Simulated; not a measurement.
# Single-point calculation of TaN

The run: single-point calculation of TaN (Fm-3m, 2 atoms in the cell). Method and program: DFT, PBE, PAW with the program's default frozen-core files, scalar-relativistic, no spin polarisation.

Its volume is 0.73 times that of the source entry. It belongs to a series of runs on one base structure; here: volume scaled by 0.727, to set the pressure. Figures and captions count atoms from 1; the log counts them from 0 in places.

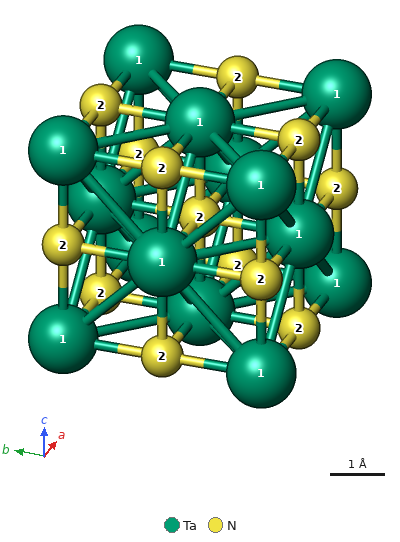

Figure 1. The structure as given in the input (ball-and-stick view of the cell 4 times as large as that of the calculation, set on its symmetry axes, seen at an oblique angle; atoms are numbered from 1 in the order of the input). An atom can appear more than once, as a periodic image. Near neighbours in the periodic cell (some may lie outside the picture): Ta has 6 N at 1.99 Å and 12 Ta at 2.81 Å; N has 6 Ta at 1.99 Å.

Input file
```yaml
crystal:
  lattice:
    - [0.0, 1.9860438156, 1.9860438156]
    - [1.9860438156, 0.0, 1.9860438156]
    - [1.9860438156, 1.9860438156, 0.0]
  atoms:
    - { symbol: Ta, position: [0.0, 0.0, 0.0] }
    - { symbol: "N", position: [0.5, 0.5, 0.5] }
kpoints:
  mp_grid: { grid: [17, 17, 17] }
scf:
  occupations: { method: fermi_dirac, width: 0.08 }
hamiltonian:
  xc: pbe
  pseudopotentials: { kind: paw }
output:
  forces: true
  stress: true
  eigenvalues: true
```

Run on 1 thread of Arm Neoverse V2, 112 GiB of memory available, shared host.

Command:
```bash
dft run input.yaml --threads 1 --pin off --max-ram 3584MiB --backend cpu --events-out ev --progress --plain --runs-dir out
```

Output
```
Engine: dft, aarch64-unknown-linux-gnu
Pseudopotentials: kind: paw
Pseudopotential: Ta, paw, valence charge 13, recommended cutoff 420 eV (normal), Ta.paw
Pseudopotential: N, paw, valence charge 5, recommended cutoff 420 eV (normal), N.paw
Functional definition: PBE
  parameter kappa = 0.804
  parameter beta = 0.06672455060314922
  exchange = pbe_x(kappa = kappa, mu = beta*pi^2/3)
  correlation = pbe_c(beta = beta)
Crystal: 2 atoms, lattice volume = 15.667 Å³
Basis set: ecut = 420 eV, 331 PW (Γ), exchange–correlation on 40×40×40 points (8 copies of the dense FFT grid, shifted against one another)
Bands: 13, of which v1, the nominal top of the filled ones, is band 9 counted from 1 (8 counted from 0)
Symmetry: 48 space group operations
Space group: Fm-3m (ITA 225), of the structure as read, at distance tolerance 2.5e-5 Å
k-points: 165 of 4913
Non-local potential: Ta, projectors of the file, l = 0: 3, l = 1: 2, l = 2: 2, l = 3: 1
Non-local potential: N, projectors of the file, l = 0: 2, l = 1: 2, l = 2: 1
PAW form: soft (Blöchl's): semilocal exchange-correlation on the pseudo side does not see the compensation charge
PAW one-centre angular grid: Ta, 590 points (default); XC on 64 Gauss nodes
PAW one-centre angular grid: N, 110 points (default); XC on 64 Gauss nodes
Initial density: superposition of atomic densities (neutral atoms: chi_scale 0, normalization atom), corrected by the library's trained network
Initial wavefunctions: pseudopotential atomic-orbital guess
Functional: x = pbe(κ = 0.804, μ = 0.2195149727645171), c = pbe(β = 0.06672455060314922)
SCF iter   1: F=—  HF=-10315.021551 eV  |F-HF|=—  |Δ(HF+E_count)|=         —  Δρ=1.08e-2  dr2=1.44e-2  ethr=1.77e-3  ⟨swp⟩=5.7  Hψ=25944  notcnv=0  defer=117
automatic band count: the SCF goes on with 17 bands, as 13 were too few: the levels above may hold too much charge
preconditioner: auto → none  [metal: Δε(μ)=0.113 eV  Ē_g=29.787 eV  σ=0.080 eV  W_gap=0.33  n_scr=8 (ndim 8)  ℏωp=37.5 eV  f_vac=0.000  D(μ)=0.46/eV (n_scr^D=0)  sad-step TF]
SCF iter   2: F=—  HF=-10315.019626 eV  |F-HF|=—  |Δ(HF+E_count)|=   1.93e-3  Δρ=6.92e-3  dr2=6.46e-3  ethr=8.01e-5  ⟨swp⟩=1.0  Hψ=4131  notcnv=0  defer=131
SCF iter   3: F=—  HF=-10315.018205 eV  |F-HF|=—  |Δ(HF+E_count)|=   1.42e-3  Δρ=5.71e-4  dr2=2.23e-5  ethr=3.59e-5  ⟨swp⟩=2.2  Hψ=3048  notcnv=0  defer=131
SCF iter   4: F=—  HF=-10315.018212 eV  |F-HF|=—  |Δ(HF+E_count)|=   6.35e-6  Δρ=8.48e-5  dr2=1.10e-6  ethr=1.24e-7  ⟨swp⟩=2.3  Hψ=3622  notcnv=0  defer=131
iter 5 did not close the SCF: its close was put off for the readings that it lacked (scf_convergence_deferred on its scf_iter line)
SCF iter   5: F=-10315.018211 eV  HF=-10315.018211 eV  |F-HF|=9.60e-9  |Δ(HF+E_count)|=   2.60e-7  Δρ=1.09e-5  dr2=1.51e-8  ethr=6.12e-9  ⟨swp⟩=2.8  Hψ=3746  notcnv=0  defer=131
SCF iter   6: F=-10315.018211 eV  HF=-10315.018211 eV  |F-HF|=7.82e-11  |Δ(HF+E_count)|=   2.59e-9  Δρ=1.20e-6  dr2=1.05e-10  ethr=8.37e-11  ⟨swp⟩=6.1  Hψ=12284  notcnv=0
SCF 1 converged in 6 iterations: F = -10315.018211 eV  dr2 = 1.05e-10
  greatest PAW one-centre occupation: 1.000 electrons in one spin orbital (limit 2), on the Ta atom at site 0 (counted from 0), in its partial waves of l = 0
SCF converged after 6 iterations
Free energy (F): -10315.018211 eV
Harris-Foulkes:  -10315.018211 eV  (|F-HF|=7.82e-11)
Internal energy: -10315.008079 eV  (E = F + TS)
E sigma→0 (E₀):  -10315.013145 eV
Entropy (-TS):   -0.010133 eV (-5.066 meV/atom)
Fermi energy:    29.704129 eV
--- Per-component energies (eV) ---
  E_band       = 87.341930
  E_kinetic    = 530.968325
  E_local      = -374.046476  (includes V_loc(G=0)·N_el)
  E_nonlocal   = 66.873841
  E_hartree    = 147.691582
  E_xc         = -288.097244
  E_vxc        = -293.174652  (∫ρ·V_xc dr)
  E_paw        = -8529.370410  (= ΣΔE_a)
  E_vpaw       = -138.662264  (= ΣTr[D̂ρ^β])
  E_aug_tail   = 0.000188  (compensation charges beyond the density's cutoff)
  E_ewald      = -1869.027886
  E_smearing   = -0.010133  (= −TS)
  E_closure    = 0.000000  (closes the sum)
  Σ components = -10315.018211   (vs F -10315.018211, Δ=0.00e0)
--- Forces (eV/Å), atoms counted from 1 ---
  atom   1  Ta    -0.00000000     0.00000000    -0.00000000
  atom   2  N      0.00000000     0.00000000     0.00000000
  max |Σ_I F_I| component: 5.65e-30 eV/Å
--- Stress (GPa, compression-positive) ---
      210.611860       0.000000      -0.000000
        0.000000     210.611860      -0.000000
       -0.000000       0.000000     210.611860
  P = ⅓ Tr σ = 210.6119 GPa (2106.119 kbar)
--- Band table (eV; the first three rows and the last of 165) ---
  k-point 0: bands = ["-39.3613", "-5.3585", "-5.3585", "-5.3585", "8.4693", "25.1006", "25.1006", "25.1006", "26.6249", "26.6249", "26.6249", "29.9084", "29.9084", "34.3629", "38.8878", "60.6551", "60.6551"]
  k-point 1: bands = ["-39.3534", "-5.4612", "-5.3653", "-5.3653", "8.6286", "24.4855", "24.6159", "24.6159", "26.8439", "26.8439", "26.9936", "30.4457", "30.4457", "34.6001", "39.2651", "58.7005", "59.6106"]
  k-point 2: bands = ["-39.3308", "-5.7458", "-5.3849", "-5.3849", "9.0802", "23.3191", "23.6497", "23.6497", "27.3239", "27.3239", "27.5211", "31.7340", "31.7340", "35.2370", "40.3345", "56.1099", "57.5496"]
  k-point 164: bands = ["-39.0453", "-6.9121", "-6.7603", "-6.2557", "10.9307", "20.2278", "21.9739", "22.0731", "29.0344", "29.9435", "35.3625", "36.8279", "37.4479", "44.3971", "45.0330", "45.7819", "50.4594"]
```

Summary

```tsv
quantity	value
outcome	converged
space group (tolerance 0.01 Å)	Fm-3m (225)
electrons treated	18
free energy	−10315.0182 eV
Fermi energy	29.704 eV
pressure	210.61 GPa
largest force (length of the vector)	under 0.001 eV/Å
wall time	2.4 s
peak memory	0.32 GiB
```

Spin–orbit coupling is left out, which matters for Ta. The cell is under a pressure of 211 GPa at this level, so it is not at its equilibrium volume.
